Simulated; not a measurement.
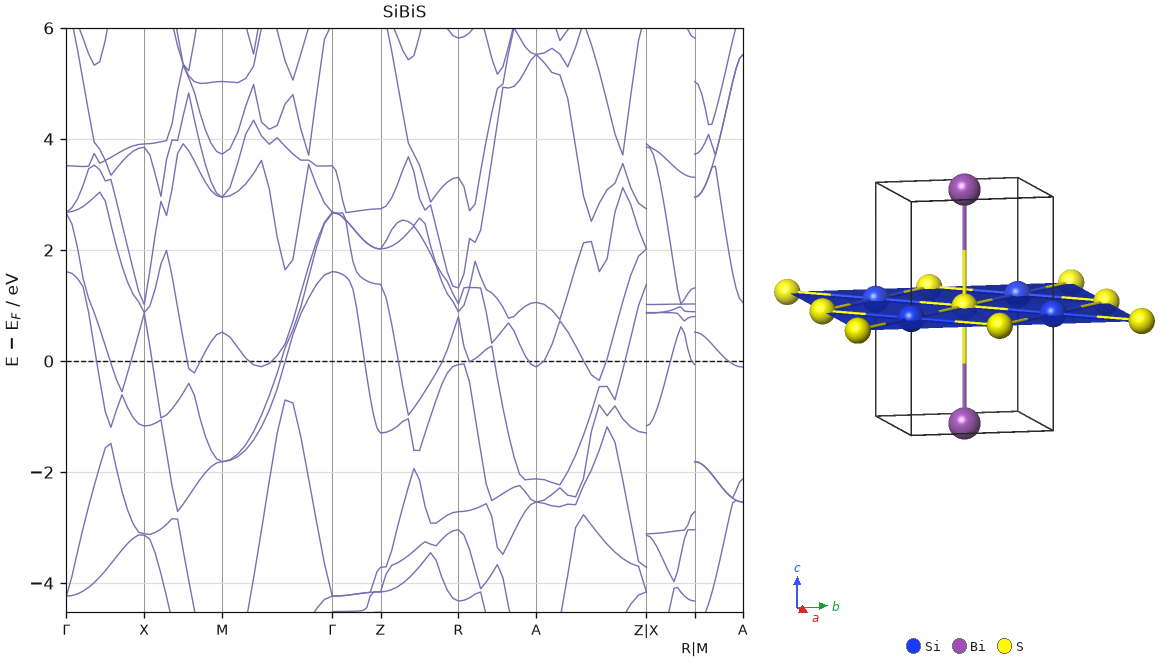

Band structure, beside the structure. Energies are counted from the Fermi level.

The material is SiBiS, space group P4/mmm (No. 123), 3 atoms in the cell; a = 3.55 Å, b = 3.55 Å, c = 5.73 Å, α = 90.00°, β = 90.00°, γ = 90.00°.

Method: DFT PBE, scalar-relativistic, plane waves, PAW, no spin polarisation, 14×14×8 k mesh, Gaussian smearing of 0.1 eV.

Is there a gap at the Fermi level?

A metal: 3 bands cross the Fermi level along this path.

The structure is an invented one, so it need not be a known or stable phase. Spin-orbit coupling is left out, which matters for Bi.

Cost: the PBE single point behind this (3 atoms in its input) needed 48 s (wall time) on one thread of Arm Neoverse V1, with a peak memory of 0.52 GiB. The host was shared with other jobs. The program was a development build.
